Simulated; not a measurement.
## Atomic calculation for Bh

The neutral bohrium atom in the configuration [Rn] 5f14 6d4 6f1 7s2 (open shells shared over both j by 2j + 1). Computed at this level: Dirac Kohn-Sham, PBE, spin-unpolarised, spherical densities, finite nucleus (the in-house radial solver).

## The input
```
Z 107
configuration [Rn] 5f14 6d4 7s2 6f1
relativity Dirac
functional pbe,pbe
spin unpolarised
j_filling average
nucleus finite rms 5.9733 fm
c 137.035999084
```

Energies in input and log are in hartree, lengths in bohr (the nuclear radius in fm).

Hardware: 1 CPU thread, shared host.

## The program's output
```
1s1/2   1   2.0000       -6219.99252179
2s1/2   1   2.0000       -1236.27580067
2p1/2   1   2.0000       -1201.72548067
2p3/2   1   4.0000        -893.38284925
3s1/2   1   2.0000        -326.86298952
3p1/2   1   2.0000        -310.24760648
3p3/2   1   4.0000        -236.48691069
3d3/2   1   4.0000        -210.43164736
3d5/2   1   6.0000        -197.11718690
4s1/2   1   2.0000         -90.86156839
4p1/2   1   2.0000         -82.87575670
4p3/2   1   4.0000         -62.25801742
4d3/2   1   4.0000         -49.76762563
4d5/2   1   6.0000         -46.28118364
4f5/2   1   6.0000         -29.84417370
4f7/2   1   8.0000         -28.83921727
5s1/2   1   2.0000         -22.46593054
5p1/2   1   2.0000         -19.00386069
5p3/2   1   4.0000         -13.33933513
5d3/2   1   4.0000          -8.28737470
5d5/2   1   6.0000          -7.46683980
5f5/2   1   6.0000          -1.68121275
5f7/2   1   8.0000          -1.53101052
6s1/2   1   2.0000          -3.83997842
6p1/2   1   2.0000          -2.69562752
6p3/2   1   4.0000          -1.67407497
6d3/2   1   1.6000          -0.45543648
6d5/2   1   2.4000          -0.38713338
7s1/2   1   2.0000          -0.48500324
6f5/2   1   0.4286          -0.01583572
6f7/2   1   0.5714          -0.01583369
Etot -41792.37360984488
Ekin 56862.451633922494
Encl -113128.3705642639
Eh 15113.954587207045
Exc -640.409266710524
err 1.6855816434150085e-08
it 16
```

## Slater integrals of the outer shells (hartree)

| integral | value |
| --- | --- |
| F0(6f7/2,6f7/2) | 0.0529 |
| F2(6f7/2,6f7/2) | 0.0307 |
| F4(6f7/2,6f7/2) | 0.0209 |
| F6(6f7/2,6f7/2) | 0.0156 |
| F0(6f7/2,6f5/2) | 0.0529 |
| F2(6f7/2,6f5/2) | 0.0307 |
| F4(6f7/2,6f5/2) | 0.0209 |
| F6(6f7/2,6f5/2) | 0.0156 |
| G0(6f7/2,6f5/2) | 0.0529 |
| G2(6f7/2,6f5/2) | 0.0307 |
| G4(6f7/2,6f5/2) | 0.0209 |
| G6(6f7/2,6f5/2) | 0.0156 |
| F0(6f7/2,6d5/2) | 0.0649 |
| F2(6f7/2,6d5/2) | 0.0022 |

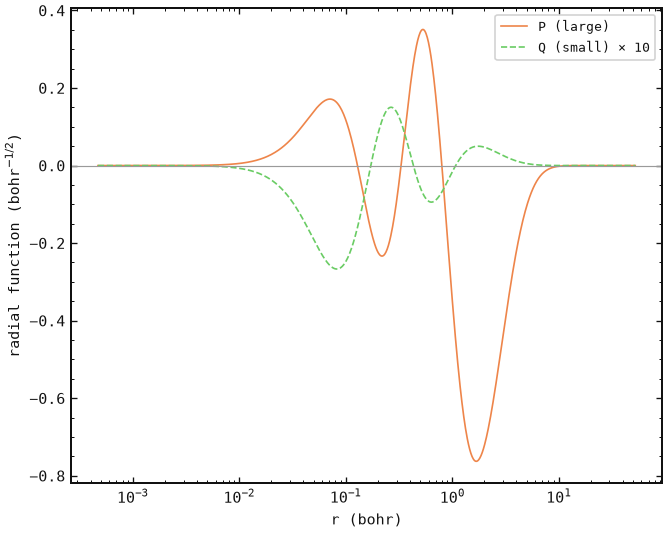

*The large and small radial components of the 6d5/2 spinor.*

The spinor has κ = −3: the large component has l = 2 and 3 radial nodes (r = 0.129, 0.331 and 0.799 bohr), the small one has l = 3. The small component carries 0.014 % of the norm; ⟨r⟩ = 2.12 bohr and the eigenvalue is −10.5 eV.

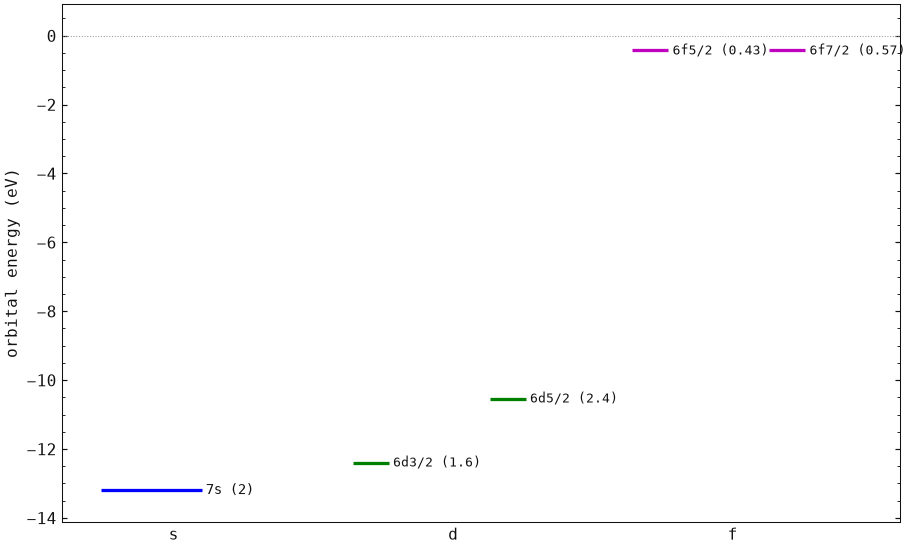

*The outer levels are drawn (occupations in brackets, the lower j at the left of each column).*

The highest occupied level is 6f7/2 at −0.431 eV. From the top down the occupied levels run 6f7/2 (−0.431 eV), 6f5/2 (−0.431 eV), 6d5/2 (−10.5 eV), 6d3/2 (−12.4 eV), 7s (−13.2 eV). Spin-orbit splittings: 6f 5.52×10⁻⁵ eV, 6d 1.86 eV.

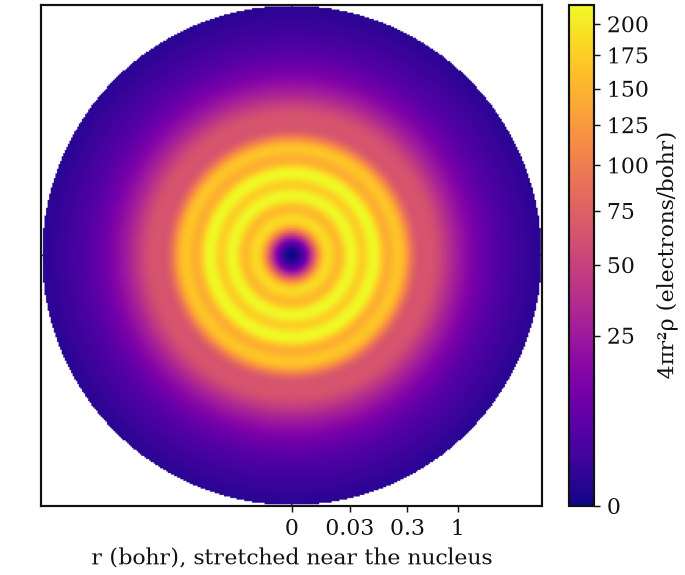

*The radial density 4πr²ρ as a disc about the nucleus, with the radius drawn as r to the power 0.3.*

There are 6 maxima, at r = 0.00632, 0.0334, 0.0952, 0.228, 0.523 and 16.4 bohr, parted by minima at 0.0144, 0.0584, 0.165, 0.456 and 7.10 bohr, inside which lie 2.2, 10.6, 30.3, 63.7 and 106.0 electrons. The outermost maximum is faint. The configuration has 7 principal shells, so not every shell has a maximum of its own.

## Key numbers

- outcome: converged
- total energy: −41792.3736 hartree
- kinetic energy: 56862.4516 hartree
- electron–nucleus energy: −113128.3706 hartree
- Hartree energy: 15113.9546 hartree
- exchange–correlation energy: −640.409267 hartree
- radius at density 0.001 e/bohr³: 4.39 bohr
- SCF iterations: 16

## Remarks

This is an excited configuration.

Timing: the run behind this took 0.32 s of wall time on one thread (processor not recorded).
